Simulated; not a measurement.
**Molecular dynamics, with input and output: C2H7BSi (part 5 of 5)**

The same run, continued: C2H7BSi; RKS PBE/6-31G*. It belongs to a series of runs on one base structure; here: dynamics from the highest image of the converged band.

Geometry of the input (Å):
```
Si -0.8478  1.4012  -0.8340
B  0.3066  -0.0601  -0.1545
C  0.1768  -1.0422  1.2091
C  1.3552  -0.9420  0.3843
H  -2.1684  0.8427  -1.2845
H  -1.1245  2.3908  0.2631
H  -0.2521  2.1464  -1.9950
H  -0.4223  -1.9601  1.3166
H  0.1484  -0.3806  2.0837
H  0.7304  -0.8345  -1.0570
H  2.1632  -1.6186  0.0886
```

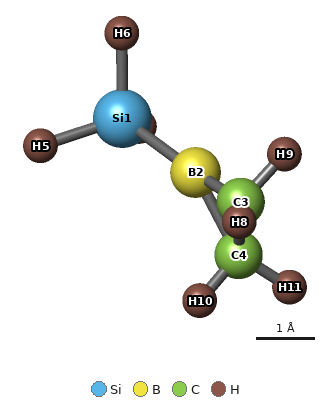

Fig. 1: The geometry at step 176 of the log (ball-and-stick view, seen at a tilt; atoms are numbered from 1 in the order of the input).

## Trajectory as extended XYZ, continued
```
11
Properties=species:S:1:pos:R:3:forces:R:3 step=150 time_fs=75.0 energy=-10730.68579 temperature=690.0
Si   -0.8232    1.4615   -0.8550    0.3374  -1.0100  -0.8859
B     0.0909   -0.0298    0.1012   -0.1924  -0.1118   1.9911
C     0.2680   -1.0715    1.3302    0.4945  -0.4898  -1.5225
C     1.2786   -1.0247    0.1017   -0.2406   1.7398   0.9010
H    -1.5936    0.5328   -1.8012   -0.0680   0.2485   0.1538
H    -1.7937    2.4729   -0.3459    0.0336   0.0308   0.2801
H     0.1800    2.0537   -1.8086   -0.1023   0.3366   0.1283
H    -0.2824   -2.0589    1.3270    0.2368   1.0017   0.1289
H     0.6605   -0.8172    2.3398   -0.3003   0.1511  -0.5358
H     1.0626   -1.7288   -0.6734    0.4723  -1.1100  -0.6050
H     2.2946   -0.5396    0.1428   -0.6709  -0.7869  -0.0338
11
Properties=species:S:1:pos:R:3:forces:R:3 step=153 time_fs=76.5 energy=-10730.78579 temperature=775.6
Si   -0.8200    1.4578   -0.8575    0.1430  -0.7392  -0.7114
B     0.0732   -0.0262    0.1229    0.3107  -0.4254   1.4745
C     0.2600   -1.0707    1.3211    0.8089  -0.5288  -1.5518
C     1.2895   -1.0184    0.0958   -0.8782   1.6576   0.9600
H    -1.6049    0.5641   -1.8160   -0.0618   0.1655   0.1308
H    -1.7909    2.4641   -0.3178    0.1095  -0.0245   0.1967
H     0.1809    2.0707   -1.7978   -0.0647   0.3101   0.1402
H    -0.2174   -2.0843    1.3627   -0.0433   0.8671   0.0672
H     0.6470   -0.7615    2.3045   -0.1790   0.1814  -0.1408
H     1.0475   -1.7291   -0.6665    0.3128  -1.0733  -0.6149
H     2.3309   -0.6295    0.1293   -0.4579  -0.3905   0.0495
11
Properties=species:S:1:pos:R:3:forces:R:3 step=156 time_fs=78.0 energy=-10730.85243 temperature=832.5
Si   -0.8166    1.4536   -0.8606   -0.0309  -0.4476  -0.4750
B     0.0562   -0.0234    0.1474    0.7225  -0.5946   0.7914
C     0.2535   -1.0707    1.3092    1.1988  -0.3211  -1.4090
C     1.2988   -1.0093    0.0916   -1.7423   0.8404   0.3495
H    -1.6176    0.5990   -1.8280   -0.0755   0.0646   0.0770
H    -1.7856    2.4546   -0.2854    0.1874  -0.0850   0.1064
H     0.1803    2.0944   -1.7840   -0.0260   0.2650   0.1524
H    -0.1535   -2.0915    1.3999   -0.4088   0.4202   0.0433
H     0.6296   -0.7018    2.2661   -0.0588   0.2173   0.2081
H     1.0394   -1.7516   -0.6718    0.3099  -0.3937  -0.0132
H     2.3577   -0.7278    0.1169   -0.0762   0.0346   0.1692
11
Properties=species:S:1:pos:R:3:forces:R:3 step=159 time_fs=79.5 energy=-10730.82209 temperature=806.7
Si   -0.8133    1.4490   -0.8640   -0.1578  -0.1869  -0.2165
B     0.0405   -0.0218    0.1736    1.0024  -0.5824  -0.0094
C     0.2492   -1.0714    1.2948    1.5946  -0.0255  -0.9185
C     1.3051   -0.9987    0.0880   -2.1971  -0.0070  -0.2624
H    -1.6319    0.6352   -1.8384   -0.0933  -0.0330   0.0127
H    -1.7765    2.4434   -0.2508    0.2383  -0.1243   0.0260
H     0.1792    2.1238   -1.7669    0.0056   0.2000   0.1661
H    -0.0984   -2.0897    1.4381   -0.7104  -0.0779   0.0767
H     0.6109   -0.6376    2.2317   -0.0272   0.1480   0.2770
H     1.0379   -1.7824   -0.6775    0.3021   0.3456   0.5571
H     2.3824   -0.8255    0.1081    0.0430   0.3433   0.2913
11
Properties=species:S:1:pos:R:3:forces:R:3 step=162 time_fs=81.0 energy=-10730.72657 temperature=724.9
Si   -0.8101    1.4442   -0.8677   -0.2334   0.0072   0.0217
B     0.0269   -0.0214    0.1997    1.1314  -0.3796  -0.8537
C     0.2477   -1.0721    1.2788    1.8485   0.0057  -0.0962
C     1.3074   -0.9880    0.0839   -1.9282  -0.5597  -0.5064
H    -1.6482    0.6708   -1.8485   -0.0946  -0.1057  -0.0369
H    -1.7622    2.4296   -0.2156    0.2442  -0.1265  -0.0315
H     0.1782    2.1574   -1.7463    0.0251   0.1170   0.1788
H    -0.0582   -2.0890    1.4779   -0.8231  -0.2285   0.1091
H     0.5914   -0.5705    2.2028   -0.0710  -0.0665   0.0817
H     1.0428   -1.8063   -0.6719    0.1868   0.7571   0.7413
H     2.4073   -0.9160    0.1056   -0.2856   0.5796   0.3920
11
Properties=species:S:1:pos:R:3:forces:R:3 step=165 time_fs=82.5 energy=-10730.60746 temperature=622.5
Si   -0.8071    1.4395   -0.8713   -0.2719   0.1217   0.2065
B     0.0155   -0.0216    0.2241    1.1257  -0.0353  -1.6510
C     0.2495   -1.0729    1.2626    1.8684  -0.3935   0.8506
C     1.3063   -0.9783    0.0790   -1.2739  -0.8164  -0.3427
H    -1.6665    0.7042   -1.8593   -0.0629  -0.1398  -0.0512
H    -1.7428    2.4131   -0.1809    0.2010  -0.0895  -0.0595
H     0.1777    2.1935   -1.7218    0.0325   0.0222   0.1843
H    -0.0354   -2.0925    1.5200   -0.7530   0.0806   0.0523
H     0.5704   -0.5049    2.1756   -0.1010  -0.3328  -0.1567
H     1.0515   -1.8146   -0.6509   -0.0302   0.7472   0.5124
H     2.4258   -0.9939    0.1114   -0.7347   0.8356   0.4551
11
Properties=species:S:1:pos:R:3:forces:R:3 step=168 time_fs=84.0 energy=-10730.48125 temperature=514.2
Si   -0.8043    1.4348   -0.8747   -0.2932   0.1700   0.3257
B     0.0063   -0.0220    0.2452    1.0310   0.3345  -2.3018
C     0.2546   -1.0744    1.2479    1.6800  -0.9406   1.6453
C     1.3029   -0.9701    0.0736   -0.6901  -0.7465   0.1643
H    -1.6860    0.7347   -1.8711    0.0046  -0.1356  -0.0251
H    -1.7191    2.3947   -0.1476    0.1177  -0.0234  -0.0595
H     0.1779    2.2301   -1.6933    0.0326  -0.0745   0.1751
H    -0.0287   -2.0941    1.5630   -0.6041   0.5222  -0.0868
H     0.5473   -0.4463    2.1453   -0.0561  -0.5215  -0.2552
H     1.0595   -1.8075   -0.6195   -0.3077   0.3336  -0.0536
H     2.4290   -1.0539    0.1270   -0.9147   1.0817   0.4715
11
Properties=species:S:1:pos:R:3:forces:R:3 step=171 time_fs=85.5 energy=-10730.37159 temperature=420.2
Si   -0.8018    1.4303   -0.8779   -0.3138   0.1864   0.3944
B    -0.0007   -0.0217    0.2617    0.9052   0.5868  -2.7182
C     0.2628   -1.0776    1.2362    1.3415  -1.2406   2.0690
C     1.2982   -0.9631    0.0684   -0.4341  -0.4429   0.7960
H    -1.7055    0.7622   -1.8835    0.0941  -0.1070   0.0285
H    -1.6929    2.3758   -0.1155    0.0145   0.0520  -0.0419
H     0.1788    2.2651   -1.6611    0.0324  -0.1613   0.1456
H    -0.0351   -2.0847    1.6042   -0.4667   0.7333  -0.2160
H     0.5232   -0.3988    2.1098    0.0649  -0.5603  -0.1624
H     1.0609   -1.7935   -0.5894   -0.5525  -0.2752  -0.7366
H     2.4131   -1.0907    0.1527   -0.6856   1.2288   0.4414
11
Properties=species:S:1:pos:R:3:forces:R:3 step=174 time_fs=87.0 energy=-10730.31868 temperature=374.7
Si   -0.7994    1.4259   -0.8808   -0.3435   0.2115   0.4467
B    -0.0060   -0.0203    0.2728    0.7959   0.6232  -2.8563
C     0.2734   -1.0829    1.2281    0.9075  -1.0955   2.0521
C     1.2927   -0.9570    0.0647   -0.6338  -0.3465   1.1110
H    -1.7229    0.7875   -1.8952    0.1808  -0.0733   0.0850
H    -1.6663    2.3580   -0.0842   -0.0832   0.1124  -0.0246
H     0.1804    2.2967   -1.6259    0.0381  -0.2280   0.0943
H    -0.0516   -2.0602    1.6409   -0.3889   0.5815  -0.2531
H     0.5005   -0.3630    2.0710    0.2276  -0.4496   0.0756
H     1.0508   -1.7849   -0.5746   -0.5881  -0.5539  -1.1011
H     2.3830   -1.1013    0.1878   -0.1123   1.2183   0.3705
11
Properties=species:S:1:pos:R:3:forces:R:3 step=176 time_fs=88.0 energy=-10730.32037 temperature=375.9
Si   -0.7980    1.4231   -0.8826   -0.3695   0.2493   0.4910
B    -0.0086   -0.0186    0.2770    0.7427   0.5223  -2.8018
C     0.2814   -1.0876    1.2248    0.5948  -0.7603   1.8456
C     1.2884   -0.9533    0.0633   -0.9685  -0.5880   0.9954
H    -1.7325    0.8034   -1.9021    0.2245  -0.0561   0.1117
H    -1.6495    2.3475   -0.0638   -0.1338   0.1340  -0.0232
H     0.1819    2.3151   -1.6011    0.0467  -0.2578   0.0494
H    -0.0674   -2.0367    1.6624   -0.3786   0.3138  -0.2146
H     0.4879   -0.3447    2.0457    0.3353  -0.3257   0.2618
H     1.0370   -1.7854   -0.5775   -0.4290  -0.3603  -1.0130
H     2.3608   -1.0938    0.2157    0.3354   1.1288   0.2977
11
Properties=species:S:1:pos:R:3:forces:R:3 step=179 time_fs=89.5 energy=-10730.34112 temperature=393.6
Si   -0.7962    1.4190   -0.8849   -0.4127   0.3486   0.5912
B    -0.0113   -0.0153    0.2787    0.6867   0.2366  -2.5499
C     0.2943   -1.0957    1.2226    0.1142  -0.0588   1.4393
C     1.2804   -0.9487    0.0625   -1.3629  -1.2334   0.5306
H    -1.7427    0.8263   -1.9104    0.2557  -0.0457   0.1218
H    -1.6268    2.3340   -0.0335   -0.1787   0.1311  -0.0468
H     0.1850    2.3381   -1.5633    0.0660  -0.2791  -0.0290
H    -0.0979   -1.9968    1.6910   -0.3948  -0.1533  -0.1138
H     0.4753   -0.3228    2.0130    0.4623  -0.1566   0.4801
H     1.0096   -1.7912   -0.5989    0.0103   0.2754  -0.5357
H     2.3345   -1.0627    0.2626    0.7539   0.9352   0.1123
11
Properties=species:S:1:pos:R:3:forces:R:3 step=182 time_fs=91.0 energy=-10730.35471 temperature=405.3
Si   -0.7946    1.4153   -0.8867   -0.4473   0.4940   0.7351
B    -0.0126   -0.0115    0.2753    0.6398  -0.1183  -2.1704
C     0.3073   -1.1038    1.2230   -0.4207   0.5928   1.2062
C     1.2700   -0.9463    0.0628   -1.1106  -1.7388   0.1695
H    -1.7475    0.8482   -1.9162    0.2395  -0.0565   0.0891
H    -1.6078    2.3233   -0.0043   -0.1879   0.0917  -0.1019
H     0.1896    2.3550   -1.5262    0.0889  -0.2751  -0.1121
H    -0.1368   -1.9598    1.7170   -0.3413  -0.4093  -0.0980
H     0.4725   -0.3044    1.9903    0.5251  -0.1160   0.5373
H     0.9825   -1.7913   -0.6318    0.4703   0.8084  -0.0262
H     2.3233   -1.0114    0.3116    0.5443   0.7272  -0.2285
11
Properties=species:S:1:pos:R:3:forces:R:3 step=185 time_fs=92.5 energy=-10730.36036 temperature=410.1
Si   -0.7934    1.4118   -0.8880   -0.4568   0.6638   0.9011
B    -0.0126   -0.0080    0.2676    0.5880  -0.4625  -1.7366
C     0.3196   -1.1110    1.2256   -1.0525   1.0004   1.2949
C     1.2577   -0.9470    0.0634   -0.2722  -1.7517   0.1406
H    -1.7473    0.8688   -1.9201    0.1816  -0.0843   0.0188
H    -1.5929    2.3145    0.0227   -0.1746   0.0345  -0.1759
H     0.1961    2.3661   -1.4914    0.1077  -0.2537  -0.1892
H    -0.1827   -1.9311    1.7406   -0.1159  -0.3192  -0.2622
H     0.4809   -0.2888    1.9789    0.5238  -0.2401   0.4377
H     0.9652   -1.7747   -0.6656    0.7686   0.9400   0.2490
H     2.3232   -0.9446    0.3555   -0.0978   0.4728  -0.6782
11
Properties=species:S:1:pos:R:3:forces:R:3 step=188 time_fs=94.0 energy=-10730.36213 temperature=411.8
Si   -0.7925    1.4089   -0.8886   -0.4347   0.8273   1.0474
B    -0.0114   -0.0054    0.2564    0.5302  -0.7609  -1.2987
C     0.3300   -1.1163    1.2305   -1.6718   1.2366   1.5307
C     1.2449   -0.9508    0.0643    0.6254  -1.2161   0.3723
H    -1.7431    0.8876   -1.9236    0.1020  -0.1188  -0.0697
H    -1.5817    2.3065    0.0459   -0.1562  -0.0168  -0.2475
H     0.2049    2.3717   -1.4607    0.1149  -0.2253  -0.2510
H    -0.2310   -1.9089    1.7584    0.2155  -0.0749  -0.5095
H     0.5006   -0.2785    1.9769    0.4769  -0.4522   0.2807
H     0.9641   -1.7384   -0.6946    0.8426   0.6449   0.1967
H     2.3211   -0.8676    0.3850   -0.6448   0.1561  -1.0513
11
Properties=species:S:1:pos:R:3:forces:R:3 step=191 time_fs=95.5 energy=-10730.37940 temperature=426.7
Si   -0.7920    1.4067   -0.8883   -0.3905   0.9522   1.1258
B    -0.0092   -0.0043    0.2425    0.4643  -1.0013  -0.8908
C     0.3374   -1.1194    1.2382   -2.0670   1.4383   1.6181
C     1.2333   -0.9568    0.0659    1.2014  -0.3322   0.7254
H    -1.7368    0.9038   -1.9286    0.0300  -0.1455  -0.1464
H    -1.5739    2.2981    0.0638   -0.1473  -0.0427  -0.2967
H     0.2161    2.3725   -1.4353    0.1048  -0.1992  -0.2907
H    -0.2747   -1.8886    1.7653    0.4720   0.0656  -0.6653
H     0.5304   -0.2779    1.9810    0.4089  -0.6354   0.1773
H     0.9808   -1.6888   -0.7199    0.7157   0.0467  -0.1623
H     2.3057   -0.7873    0.3922   -0.7921  -0.1466  -1.1945
11
Properties=species:S:1:pos:R:3:forces:R:3 step=194 time_fs=97.0 energy=-10730.43413 temperature=473.8
Si   -0.7918    1.4051   -0.8872   -0.3435   1.0114   1.0990
B    -0.0060   -0.0052    0.2269    0.3803  -1.1707  -0.5352
C     0.3411   -1.1200    1.2488   -2.0917   1.6501   1.3771
C     1.2237   -0.9634    0.0687    1.2621   0.4350   0.9027
H    -1.7297    0.9170   -1.9367   -0.0058  -0.1516  -0.1807
H    -1.5693    2.2889    0.0754   -0.1558  -0.0330  -0.3108
H     0.2296    2.3690   -1.4162    0.0766  -0.1802  -0.3053
H    -0.3087   -1.8672    1.7583    0.5175  -0.0138  -0.6355
H     0.5691   -0.2908    1.9891    0.3426  -0.7042   0.1938
H     1.0128   -1.6382   -0.7488    0.5049  -0.5182  -0.5503
H     2.2741   -0.7100    0.3741   -0.4872  -0.3247  -1.0548
11
Properties=species:S:1:pos:R:3:forces:R:3 step=197 time_fs=98.5 energy=-10730.52328 temperature=550.1
Si   -0.7919    1.4044   -0.8853   -0.3089   0.9918   0.9573
B    -0.0021   -0.0085    0.2101    0.2702  -1.2499  -0.2370
C     0.3410   -1.1175    1.2618   -1.7383   1.8558   0.8091
C     1.2163   -0.9692    0.0732    0.8030   0.5753   0.4450
H    -1.7227    0.9269   -1.9485    0.0075  -0.1327  -0.1567
H    -1.5681    2.2791    0.0803   -0.1820   0.0120  -0.2873
H     0.2446    2.3615   -1.4036    0.0343  -0.1677  -0.2954
H    -0.3318   -1.8465    1.7379    0.3289  -0.2933  -0.4336
H     0.6152   -0.3186    2.0016    0.2902  -0.6369   0.3333
H     1.0557   -1.5980   -0.7887    0.3371  -0.6530  -0.4538
H     2.2325   -0.6393    0.3337    0.1581  -0.3014  -0.6809
11
Properties=species:S:1:pos:R:3:forces:R:3 step=200 time_fs=100.0 energy=-10730.59715 temperature=613.5
Si   -0.7921    1.4044   -0.8826   -0.2902   0.8994   0.7262
B     0.0024   -0.0142    0.1929    0.1368  -1.2187   0.0201
C     0.3379   -1.1117    1.2763   -1.1661   1.9939   0.1131
C     1.2103   -0.9741    0.0783    0.2895   0.1751  -0.5957
H    -1.7155    0.9340   -1.9637    0.0599  -0.0947  -0.0825
H    -1.5708    2.2695    0.0791   -0.2183   0.0814  -0.2345
H     0.2605    2.3505   -1.3974   -0.0141  -0.1572  -0.2643
H    -0.3481   -1.8322    1.7082    0.0367  -0.6202  -0.1764
H     0.6675   -0.3600    2.0214    0.2370  -0.4981   0.5195
H     1.1060   -1.5712   -0.8374    0.1818  -0.4116   0.2169
H     2.1943   -0.5749    0.2787    0.7470  -0.1493  -0.2423
```

## Key numbers

| quantity | value |
| --- | --- |
| outcome | finished |
| mean temperature over the second half | 527 K |
| trajectory | 200 steps, 100 fs |
| ensemble | nve |
| temperature in the input | 100.0 K |
| time step | 0.5 fs |
| potential energy (last step) | −10730.5972 eV |
| mean-field energy (last step) | −10730.5972 eV |
| largest force (length of the vector) (last step) | 2.313 eV/Å |
| wall time | 8.9 min |
| peak memory | 0.15 GiB |

So short a trajectory is not equilibrated.

Hardware: one thread of Arm Neoverse V1. The host was shared, and the program was a development build.
